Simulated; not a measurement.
# What InH (model cell, started as zinc blende) distorts into, part 2 of 3

Wanted: the energy along a soft mode of InH (model cell, started as zinc blende) and the structure at the end.

DFT PBEsol, scalar-relativistic, plane waves, PAW.

So far, highest frequency on the path or at a solved wavevector (cm⁻¹): step 2 (the dispersion) 354. Also lowest frequency on the path (cm⁻¹): step 2 -829.

The structure was built from a prototype and need not be the compound's stable phase.

## 5. Energy along the mode, all amplitudes (two of the runs are shown above)

An imaginary frequency means negative curvature, so the energy should fall and then rise again as anharmonic terms take over.

Numbers from this step:

* depth at the lowest point sampled: 32.57 meV/atom
* largest atomic shift at that point: 0.32 Å

Energy from the parent against largest atomic shift:

| largest atomic shift (Å) | energy from the parent (meV/atom) |
| --- | --- |
| 0.000 | 0 |
| 0.040 | -1.22 |
| 0.080 | -4.27 |
| 0.140 | -11.1 |
| 0.220 | -21.8 |
| 0.320 | -32.6 |
| 0.450 | -28.3 |
| 0.600 | 33.6 |

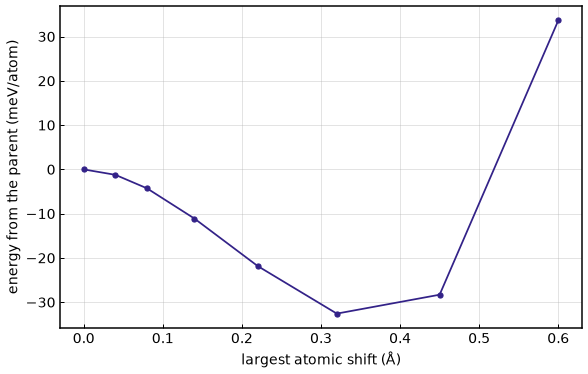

Energy from the parent against largest atomic shift.

Displacement at unit largest shift by atom:

| atom | x (Å) | y (Å) | z (Å) | size |
| --- | --- | --- | --- | --- |
| In1 | 0.002 | 0.002 | -0.002 | 0.003 |
| In2 | -0.002 | -0.002 | 0.002 | 0.003 |
| H3 | -0.577 | -0.577 | 0.577 | 0.999 |
| H4 | 0.577 | 0.577 | -0.577 | 0.999 |

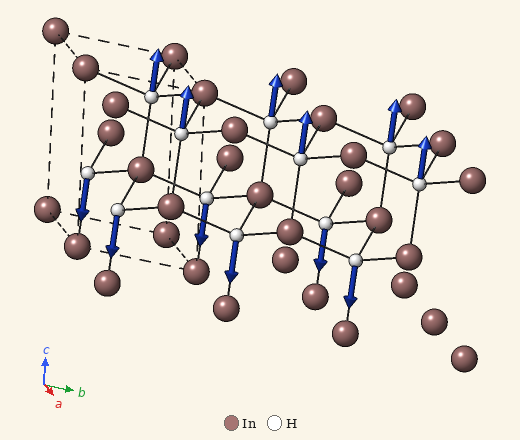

Displacement at unit largest shift as arrows, the longest 0.999 Å. Bonds to atoms that aren't drawn are left out. 2×3×1 cells are drawn. Some periodic images of atoms are drawn too.

The lowest of the steps tried is at 0.32 Å, 32.6 meV/atom below the parent; the bottom of the well need not coincide with a step.

## 6. Relaxing from the distorted cell

Starting from the lowest point found, all atoms and the cell are let go, so that strain and other modes of the same symmetry can join in.

Input file input.yaml:

```yaml
crystal:
  lattice:
    - [0.0, 2.5418058941, 2.5418058941]
    - [-2.5418058941, 2.5418058941, 0.0]
    - [-2.5418058941, -2.5418058941, 5.0836117882]
  atoms:
    - { symbol: In, position: [0.0001438236, -7.19118e-05, -0.0002157353] }
    - { symbol: In, position: [-0.0001438236, 0.5000719118, 0.5002157353] }
    - { symbol: H, position: [0.7136573181, 0.643171341, 0.9295140229] }
    - { symbol: H, position: [0.7863426819, 0.106828659, 0.3204859771] }
kpoints:
  mp_grid: { grid: [12, 12, 12] }
hamiltonian:
  xc: pbesol
scf:
  occupations: { method: methfessel_paxton, width: 0.15 }
output:
  forces: true
  stress: true
  eigenvalues: true
relax:
  adjacent_minimum: "off"
  f_tol: 0.002
  max_steps: 120
  cell: { stress_tol: 0.03 }
```

Run with:

```sh
$ dft run input.yaml --threads 4 --pin off --max-ram 7168MiB --backend cpu --events-out ev --progress --plain --runs-dir out
```

Numbers of over 12 decimals in the logs are rounded to 6 here.

The program printed:

```text
[...]
Crystal: 4 atoms, lattice volume = 65.688 Å³
Basis set: ecut = 420 eV, 1273 PW (Γ), exchange–correlation on 50×50×90 points (8 copies of the dense FFT grid, shifted against one another)
Bands: 18, of which v1, the nominal top of the filled ones, is band 14 counted from 1 (13 counted from 0)
Symmetry: 6 space group operations
[...]
k-points: 189 of 1728 (time reversal used)
[...]
SCF iter   1: F=—  HF=-11080.502874 eV  |F-HF|=—  |Δ(HF+E_count)|=         —  Δρ=7.32e-3  dr2=4.25e-2  ethr=1.77e-3  ⟨swp⟩=5.6  Hψ=16669  notcnv=0
[...]
SCF iter   8: F=-11080.486133 eV  HF=-11080.486133 eV  |F-HF|=3.04e-9  |Δ(HF+E_count)|=   1.31e-9  S|Δr|=    0.00e0  Δρ=2.47e-6  dr2=1.06e-8  ethr=3.57e-10  ⟨swp⟩=5.4  Hψ=11283  notcnv=0
[...]
SCF 1 converged in 8 iterations: F = -11080.486133 eV  dr2 = 1.06e-8
[...]
relax step   1: F+E_penalty+E_count = -11080.48613253 eV  Δ(F+E_penalty+E_count) = +0.000e0 eV  max|allowed force component| = 4.047e-1 eV/Å  Δτ_max = 0.0000 Å  P = +0.863 GPa  Ω = 65.688 Å³  (8 SCF iters, dr2 threshold 1.00e-7 eV, accepted)
Crystal: 4 atoms, lattice volume = 66.075 Å³
Basis set: ecut = 420 eV, 1279 PW (Γ), exchange–correlation on 50×50×90 points (8 copies of the dense FFT grid, shifted against one another)
[...]
SCF iter   7: F=-11080.612497 eV  HF=-11080.612497 eV  |F-HF|=3.34e-9  |Δ(HF+E_count)|=   6.35e-8  S|Δr|=    0.00e0  Δρ=6.58e-6  dr2=4.50e-8  ethr=1.43e-9  ⟨swp⟩=5.3  Hψ=13400  notcnv=0
SCF 2 converged in 7 iterations: F = -11080.612497 eV  dr2 = 4.50e-8
relax step   2: F+E_penalty+E_count = -11080.61249651 eV  Δ(F+E_penalty+E_count) = -1.264e-1 eV  max|allowed force component| = 1.391e-1 eV/Å  Δτ_max = 0.1984 Å  P = +0.440 GPa  Ω = 66.075 Å³  energy of the carried Pulay correction = -1.917e-4 eV  (7 SCF iters, dr2 threshold 4.00e-7 eV, accepted)
Crystal: 4 atoms, lattice volume = 66.913 Å³
Basis set: ecut = 420 eV, 1285 PW (Γ), exchange–correlation on 50×50×90 points (8 copies of the dense FFT grid, shifted against one another)
[...]
SCF iter   6: F=-11080.637193 eV  HF=-11080.637193 eV  |F-HF|=1.67e-8  |Δ(HF+E_count)|=   1.04e-7  S|Δr|=    0.00e0  Δρ=5.83e-6  dr2=5.05e-8  ethr=1.43e-9  ⟨swp⟩=5.1  Hψ=13665  notcnv=0
SCF 3 converged in 6 iterations: F = -11080.637193 eV  dr2 = 5.05e-8
relax step   3: F+E_penalty+E_count = -11080.63719273 eV  Δ(F+E_penalty+E_count) = -2.470e-2 eV  max|allowed force component| = 6.208e-2 eV/Å  Δτ_max = 0.0753 Å  P = -0.143 GPa  Ω = 66.913 Å³  energy of the carried Pulay correction = -6.025e-4 eV  (6 SCF iters, dr2 threshold 4.00e-7 eV, accepted)
[... from here on, the SCF cycles and remarks between the steps are left out ...]
relax step   4: F+E_penalty+E_count = -11080.64425204 eV  Δ(F+E_penalty+E_count) = -7.059e-3 eV  max|allowed force component| = 5.189e-2 eV/Å  Δτ_max = 0.0671 Å  P = +0.014 GPa  Ω = 66.449 Å³  energy of the carried Pulay correction = -3.757e-4 eV  (6 SCF iters, dr2 threshold 2.41e-7 eV, accepted)
relax step   5: F+E_penalty+E_count = -11080.64871696 eV  Δ(F+E_penalty+E_count) = -4.465e-3 eV  max|allowed force component| = 4.035e-2 eV/Å  Δτ_max = 0.0361 Å  P = +0.046 GPa  Ω = 65.867 Å³  energy of the carried Pulay correction = -8.843e-5 eV  (6 SCF iters, dr2 threshold 1.83e-7 eV, accepted)
relax step   6: F+E_penalty+E_count = -11080.65730669 eV  Δ(F+E_penalty+E_count) = -8.590e-3 eV  max|allowed force component| = 6.782e-2 eV/Å  Δτ_max = 0.1950 Å  P = +0.185 GPa  Ω = 63.040 Å³  energy of the carried Pulay correction = +1.342e-3 eV  (7 SCF iters, dr2 threshold 1.02e-7 eV, accepted)
relax step   7: F+E_penalty+E_count = -11080.65945114 eV  Δ(F+E_penalty+E_count) = -2.144e-3 eV  max|allowed force component| = 4.384e-2 eV/Å  Δτ_max = 0.0571 Å  P = -0.201 GPa  Ω = 63.012 Å³  energy of the carried Pulay correction = +1.356e-3 eV  (6 SCF iters, dr2 threshold 4.00e-7 eV, accepted)
relax step   8: F+E_penalty+E_count = -11080.66067416 eV  Δ(F+E_penalty+E_count) = -1.223e-3 eV  max|allowed force component| = 1.229e-2 eV/Å  Δτ_max = 0.0337 Å  P = -0.093 GPa  Ω = 62.923 Å³  energy of the carried Pulay correction = +1.402e-3 eV  (5 SCF iters, dr2 threshold 1.26e-7 eV, accepted)
relax step   9: F+E_penalty+E_count = -11080.66109482 eV  Δ(F+E_penalty+E_count) = -4.207e-4 eV  max|allowed force component| = 4.233e-3 eV/Å  Δτ_max = 0.0165 Å  P = +0.019 GPa  Ω = 62.836 Å³  energy of the carried Pulay correction = +1.448e-3 eV  (5 SCF iters, dr2 threshold 9.37e-8 eV, accepted)
relax step  10: F+E_penalty+E_count = -11080.66106804 eV  Δ(F+E_penalty+E_count) = +2.678e-5 eV  max|allowed force component| = 1.523e-3 eV/Å  Δτ_max = 0.0066 Å  P = -0.014 GPa  Ω = 62.950 Å³  energy of the carried Pulay correction = +1.388e-3 eV  (6 SCF iters, dr2 threshold 3.06e-9 eV, accepted)
relax step  11: F+E_penalty+E_count = -11080.66107824 eV  Δ(F+E_penalty+E_count) = -1.020e-5 eV  max|allowed force component| = 2.973e-4 eV/Å  Δτ_max = 0.0017 Å  P = -0.002 GPa  Ω = 62.944 Å³  energy of the carried Pulay correction = +1.392e-3 eV  (5 SCF iters, dr2 threshold 2.27e-9 eV, accepted)
Basis set: ecut = 420 eV, 1219 PW (Γ), exchange–correlation on 48×48×90 points (8 copies of the dense FFT grid, shifted against one another)
[...]
SCF iter   6: F=-11080.659744 eV  HF=-11080.659744 eV  |F-HF|=3.64e-12  |Δ(HF+E_count)|=  1.82e-12  S|Δr|=    0.00e0  Δρ=4.11e-8  dr2=1.37e-12  ethr=1.00e-12  ⟨swp⟩=5.0  Hψ=13440  notcnv=0
SCF 12 converged in 6 iterations: F = -11080.659744 eV  dr2 = 1.37e-12
relax step  12: F+E_penalty+E_count = -11080.65974369 eV  Δ(F+E_penalty+E_count) = +1.335e-3 eV  max|allowed force component| = 2.556e-4 eV/Å  Δτ_max = 0.0000 Å  P = -0.008 GPa  Ω = 62.944 Å³  stress off target by 8.45e-3 GPa  SCF on the basis re-selected at this cell (its energy is not comparable with the rows above)  (6 SCF iters)
basis re-selected at this cell: Δ(F+E_penalty+E_count) = +1.335e-3 eV, ΔP = -0.006 GPa vs the last step (what re-selecting the basis moved, of the pressure what is left beyond the Pulay correction that the steps carried, after the strain that the cell walked since its last selection, with what the two solves' SCF thresholds leave and, on support functions, any second-order correction that the steps lacked; it is no measure of the basis error at this ecutwfc). The dense FFT grid was sized anew with the basis: this SCF ran on 24×24×45 points, the steps before it on 25×25×45, so part of this shift can come from that change (see relax.cell in the input reference). [rest of the remark cut]
SCF converged after 6 iterations
[...]
Free energy (F): -11080.659744 eV
[...]
Internal energy: -11080.660324 eV  (E = F + TS)
E sigma→0 (E₀):  -11080.659889 eV
Entropy (-TS):   0.000580 eV (0.145 meV/atom)
Fermi energy:    8.492119 eV
Step filling:    the computed levels leave a gap of 0.0075 eV = 0.0 smearing widths at the electron count; against every level under it full and every level over it empty, smearing changes F+E_penalty+E_count by +0.122 meV and its σ→0 estimate by -0.023 meV
[...]
--- Forces (eV/Å), atoms counted from 1 ---
  atom   1  In    -0.00002934    -0.00002934     0.00002934
  atom   2  In    -0.00001251    -0.00001251     0.00001251
  atom   3  H     -0.00021382    -0.00021382     0.00021382
  atom   4  H      0.00025561     0.00025561    -0.00025561
  max |Σ_I F_I| component: 6.43e-8 eV/Å
--- Stress (GPa, compression-positive) ---
       -0.007966       0.000487      -0.000487
        0.000487      -0.007966      -0.000487
       -0.000487      -0.000487      -0.007966
  P = ⅓ Tr σ = -0.0080 GPa (-0.080 kbar)
--- Band table (eV; the first three rows and the last of 189) ---
  k-point 0: bands = [... 10 lower, -1.6936, 2.3697, 4.1461, 11.2807, 13.8397, 14.7935, 14.7935, 16.7174]
  k-point 1: bands = [... 10 lower, -1.6626, 2.1050, 4.4610, 11.2637, 13.8358, 14.8119, 14.8119, 16.6510]
  k-point 2: bands = [... 10 lower, -1.5700, 1.5810, 5.1313, 11.2052, 13.8222, 14.8665, 14.8665, 15.9981]
  k-point 188: bands = [... 10 lower, 3.2046, 3.4237, 5.3448, 5.6494, 7.7219, 8.5251, 10.9995, 11.7947]
--- Relaxed structure (11 steps of the walk, 11 accepted, 1 SCFs on fresh bases) ---
  F+E_penalty+E_count = -11080.65974369 eV   max|allowed force component| = 2.556e-4 eV/Å   (the final SCF, on the basis selected at the relaxed cell)
  cell:  # Å, volume = 62.9435 Å³
    - [1.734723475976807e-18, 2.516633, 2.516633]
    - [-2.516633, 2.516633, -5.204170427930421e-18]
    - [-2.473882, -2.473882, 4.990516]
  atoms:
    - { symbol: In, position: [0.042224, -0.021112, -0.063336] }
    - { symbol: In, position: [0.011125, 0.494437, 0.483312] }
    - { symbol: H, position: [0.654428, 0.672786, 1.018358] }
    - { symbol: H, position: [0.792223, 0.103889, 0.311666] }
```

The job ended after 2.1 min (4 threads of Arm Neoverse N1, shared host; peak memory 0.63 GiB).

Step by step:

| step | energy less that of the first step (eV) | largest force component (eV/Å) | pressure (GPa) | volume (Å³) |
| --- | --- | --- | --- | --- |
| 1 | 0.0000 | 0.4047 | 0.86 | 65.69 |
| 2 | -0.1264 | 0.1391 | 0.44 | 66.08 |
| 3 | -0.1511 | 0.0621 | -0.14 | 66.91 |
| 4 | -0.1581 | 0.0519 | 0.01 | 66.45 |
| 5 | -0.1626 | 0.0403 | 0.05 | 65.87 |
| 6 | -0.1712 | 0.0678 | 0.19 | 63.04 |
| 7 | -0.1733 | 0.0438 | -0.20 | 63.01 |
| 8 | -0.1745 | 0.0123 | -0.09 | 62.92 |
| 9 | -0.1750 | 0.0042 | 0.02 | 62.84 |
| 10 | -0.1749 | 0.0015 | -0.01 | 62.95 |
| 11 | -0.1749 | 0.0003 | 0.00 | 62.94 |
| 12* | -0.1736 | 0.0003 | -0.01 | 62.94 |

Relaxation steps marked * repeat the geometry before them on a plane-wave basis chosen anew for their cell, so energy and pressure can jump there.

The run keeps the 6 symmetry operations that it works with, so distortions that break them were not tested.

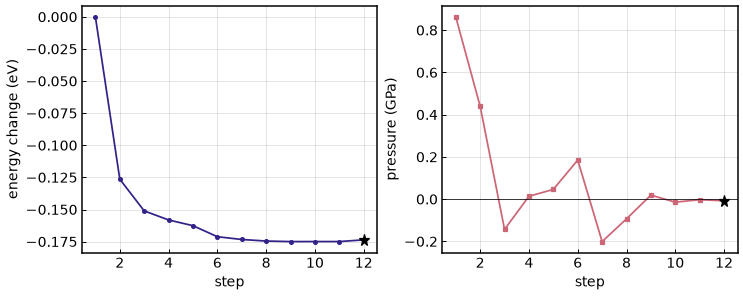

Energy and pressure along the relaxation. Stars mark steps on a basis chosen anew.

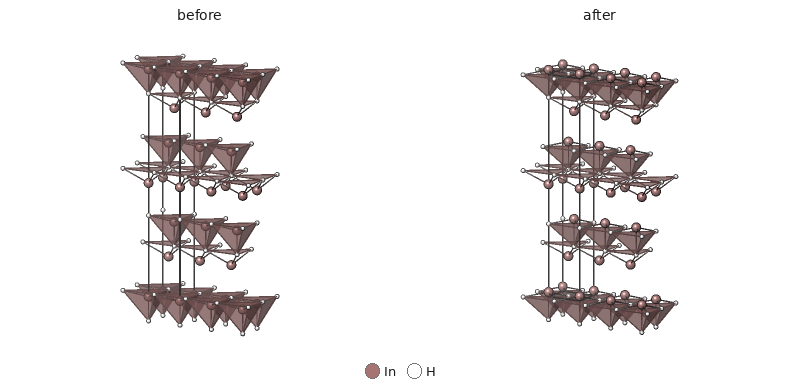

Before and after, at one scale. Bonds to atoms that aren't drawn are left out.

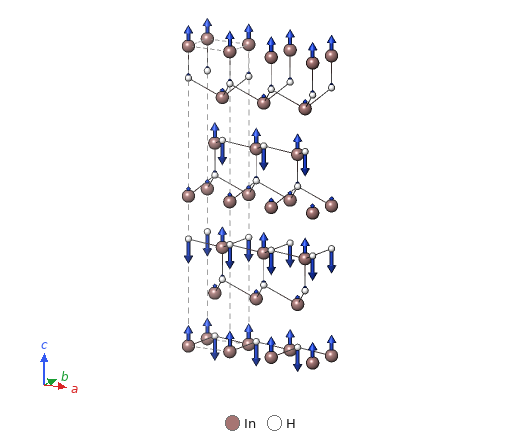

Displacements in the relaxation, exaggerated, measured against the changing cell; the longest in the cell stands for 0.51 Å. Bonds to atoms that aren't drawn are left out. 3×1×1 conventional cells are drawn. Some periodic images of atoms are drawn too.

| conventional cell, symmetrised | before | after | change |
| --- | --- | --- | --- |
| a (Å) | 3.595 | 3.559 | -1.0 % |
| b (Å) | 3.595 | 3.559 | -1.0 % |
| c (Å) | 17.610 | 17.214 | -2.3 % |
| volume (Å³/atom) | 16.42 | 15.74 | -4.2 % |

The atoms that moved most (Å, as changes of fractional coordinates times the final cell):

| atom | dx | dy | dz | length |
| --- | --- | --- | --- | --- |
| H3 | -0.294 | -0.294 | 0.294 | 0.510 |
| In1 | 0.209 | 0.209 | -0.209 | 0.362 |
| In2 | 0.056 | 0.056 | -0.056 | 0.097 |
| H4 | 0.029 | 0.029 | -0.029 | 0.051 |

Numbers from this step:

```yaml
pressure: -0.007966 GPa
volume_per_atom: 15.74 Å³
```

The distorted start has space group R3m; the relaxation ends in R3m.

## 7. The new phase in its own primitive cell

The relaxed structure is symmetrised, reduced to its primitive cell and relaxed tightly, as its phonons need.

input.yaml, the sections that differ from step 6:

```yaml
crystal:
  lattice:
    - [1.7795285599, 1.0274112931, 5.7378688327]
    - [-1.7795285599, 1.0274112931, 5.7378688327]
    - [0.0, -2.0548225862, 5.7378688327]
  atoms:
    - { symbol: In, position: [0.021111997, 0.021111997, 0.021111997] }
    - { symbol: In, position: [0.5055625891, 0.5055625891, 0.5055625891] }
    - { symbol: H, position: [0.327214151, 0.327214151, 0.327214151] }
    - { symbol: H, position: [0.8961112629, 0.8961112629, 0.8961112629] }
relax:
  adjacent_minimum: "off"
  f_tol: 0.001
  max_steps: 60
  cell: { stress_tol: 0.01 }
# kpoints, hamiltonian, scf, output: as in step 6
```

The program printed:

```text
[...]
cell:  # Å, volume = 62.9435 Å³
    - [1.779529, 1.027411, 5.7378688327]
    - [-1.779529, 1.027411, 5.7378688327]
    - [0.0, -2.054823, 5.7378688327]
  atoms:
    - { symbol: In, position: [0.021111997, 0.021111997, 0.021111997] }
    - { symbol: In, position: [0.5055625891, 0.5055625891, 0.5055625891] }
    - { symbol: H, position: [0.327214151, 0.327214151, 0.327214151] }
    - { symbol: H, position: [0.8961112629, 0.8961112629, 0.8961112629] }
[key lines of the parts left out:]
SCF converged after 7 iterations
Free energy (F): -11080.659744 eV
Fermi energy:    8.492119 eV
P = ⅓ Tr σ = -0.0080 GPa (-0.080 kbar)
```

Run time: 27 s. Hardware: 4 threads; peak memory 0.62 GiB; 99 s of CPU time.

Little changed from the start: no atom moved by 0.005 Å and no cell edge by 0.1 %.

This step gave:

```yaml
pressure: -0.007965 GPa
```

The largest force component left is 0.44 meV/Å and the pressure is -0.008 GPa, within the tolerances set. The cell now holds 15.74 Å³/atom.

[end of part 2 of 3]

[Logs are printed without paths, hosts, clocks, repeated set-up lines and the standing remarks that a program may print on its own settings, such as how far it seeks lower states.]

[Hosts, paths, dates, database ids (printed as entryN), source tags and the programs' standing remarks are cut or masked in the printed files.]
